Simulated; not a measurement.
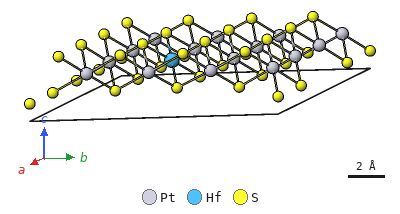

A slab of composition Pt$_{15}$HfS$_{32}$, before the relaxation. A ball-and-stick model of the cell of the calculation, outlined in the plane, without the vacuum (origin shifted), seen slightly off an axis.

All numbers below come from DFT, PBEsol, PAW, plane waves.

Input file:
```yaml
crystal:
  lattice:
    - [14.143524, 0.000000, 0.000000]
    - [-7.071760, 12.248652, 0.000000]
    - [0.000000, 0.000000, 18.000000]
  atoms:
    - { symbol: Pt, position: [0.001075, 0.002262, 0.500861] }
    - { symbol: Pt, position: [0.998739, 0.247279, 0.500305] }
    - { symbol: Pt, position: [0.999283, 0.500280, 0.501150] }
    - { symbol: Pt, position: [0.996991, 0.748407, 0.499604] }
    - { symbol: Pt, position: [0.251057, 0.002540, 0.500824] }
    - { symbol: Pt, position: [0.251677, 0.252591, 0.499996] }
    - { symbol: Pt, position: [0.250360, 0.500920, 0.499812] }
    - { symbol: Pt, position: [0.250096, 0.751205, 0.500148] }
    - { symbol: Pt, position: [0.496986, 0.996712, 0.501458] }
    - { symbol: Pt, position: [0.502170, 0.249518, 0.500709] }
    - { symbol: Pt, position: [0.498076, 0.749988, 0.499840] }
    - { symbol: Pt, position: [0.748549, 0.999612, 0.501537] }
    - { symbol: Pt, position: [0.750016, 0.249651, 0.499543] }
    - { symbol: Pt, position: [0.751346, 0.500433, 0.498673] }
    - { symbol: Pt, position: [0.753600, 0.751433, 0.498765] }
    - { symbol: Hf, position: [0.497909, 0.500395, 0.500475] }
    - { symbol: S, position: [0.085705, 0.167711, 0.566825] }
    - { symbol: S, position: [0.081606, 0.412418, 0.568250] }
    - { symbol: S, position: [0.085410, 0.668825, 0.569395] }
    - { symbol: S, position: [0.080705, 0.913926, 0.568518] }
    - { symbol: S, position: [0.333663, 0.166343, 0.566953] }
    - { symbol: S, position: [0.330991, 0.416148, 0.564858] }
    - { symbol: S, position: [0.333194, 0.668947, 0.568366] }
    - { symbol: S, position: [0.333106, 0.917989, 0.569135] }
    - { symbol: S, position: [0.584892, 0.167774, 0.569746] }
    - { symbol: S, position: [0.584082, 0.414088, 0.566333] }
    - { symbol: S, position: [0.584299, 0.666023, 0.568130] }
    - { symbol: S, position: [0.583145, 0.915359, 0.569145] }
    - { symbol: S, position: [0.830329, 0.166769, 0.567839] }
    - { symbol: S, position: [0.832564, 0.416197, 0.566519] }
    - { symbol: S, position: [0.830987, 0.667936, 0.565296] }
    - { symbol: S, position: [0.835503, 0.920096, 0.566427] }
    - { symbol: S, position: [0.167163, 0.084405, 0.430891] }
    - { symbol: S, position: [0.165849, 0.333408, 0.433855] }
    - { symbol: S, position: [0.166973, 0.582940, 0.432741] }
    - { symbol: S, position: [0.167100, 0.837007, 0.433431] }
    - { symbol: S, position: [0.413195, 0.085526, 0.432473] }
    - { symbol: S, position: [0.417609, 0.334503, 0.432315] }
    - { symbol: S, position: [0.412561, 0.582047, 0.433531] }
    - { symbol: S, position: [0.416502, 0.834417, 0.432075] }
    - { symbol: S, position: [0.670072, 0.084315, 0.430863] }
    - { symbol: S, position: [0.667509, 0.334948, 0.431344] }
    - { symbol: S, position: [0.663109, 0.582030, 0.434289] }
    - { symbol: S, position: [0.665646, 0.833313, 0.431515] }
    - { symbol: S, position: [0.914151, 0.082270, 0.431385] }
    - { symbol: S, position: [0.919058, 0.337299, 0.432668] }
    - { symbol: S, position: [0.916104, 0.582915, 0.433100] }
    - { symbol: S, position: [0.916126, 0.832362, 0.431687] }
kpoints:
  mp_grid: { grid: [1, 1, 1] }
hamiltonian:
  xc: pbesol
scf:
  occupations: { method: fermi_dirac, width: 0.01 }
relax:
  f_tol: 0.03
  max_steps: 80
  escape_saddle: false
  adjacent_minimum: "off"
output:
  forces: true
  eigenvalues: true
  populations: true
```

Run as
```bash
dft run in.yaml --threads 2 --pin off --max-ram 30400MiB --runs-dir r --events-out ev --progress --plain --backend cuda --devices 0, --max-vram 18GiB
```

What does the optimiser find from here?

Answer. After 5 accepted moves (6 points after the start) the energy has fallen by 2.078 eV per cell of the calculation. Largest force component: 2.7 eV/Å at the start, 0.026 eV/Å at the end. 1 step only repeated the SCF at the same geometry. The largest move relative to the layer's centre is that of S39, 0.32 Å at 32° to the normal (−c side). By element the largest moves are S 0.32 Å, Hf 0.24 Å, Pt 0.07 Å. The lattice vectors keep their values. Some distances before and after: Hf16–S38 2.374 → 2.630 Å, Hf16–S26 2.423 → 2.641 Å, Hf16–S43 2.348 → 2.558 Å, Hf16–S22 2.350 → 2.541 Å. Among the angles between lasting bonds that change: S27–Pt11–S39 83.9° → 98.3°, S27–Pt15–S43 81.3° → 94.8°, Pt11–S39–Hf16 95.9° → 83.3°. Cost: 49 s on 1 × NVIDIA H100 80GB HBM3 with 2 threads of AMD EPYC 7R13 Processor, peak memory 1.7 GiB.

After the run, drawn alike:

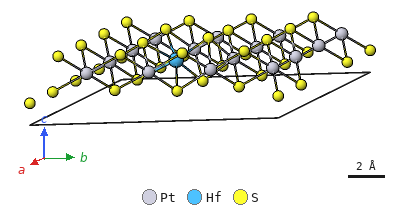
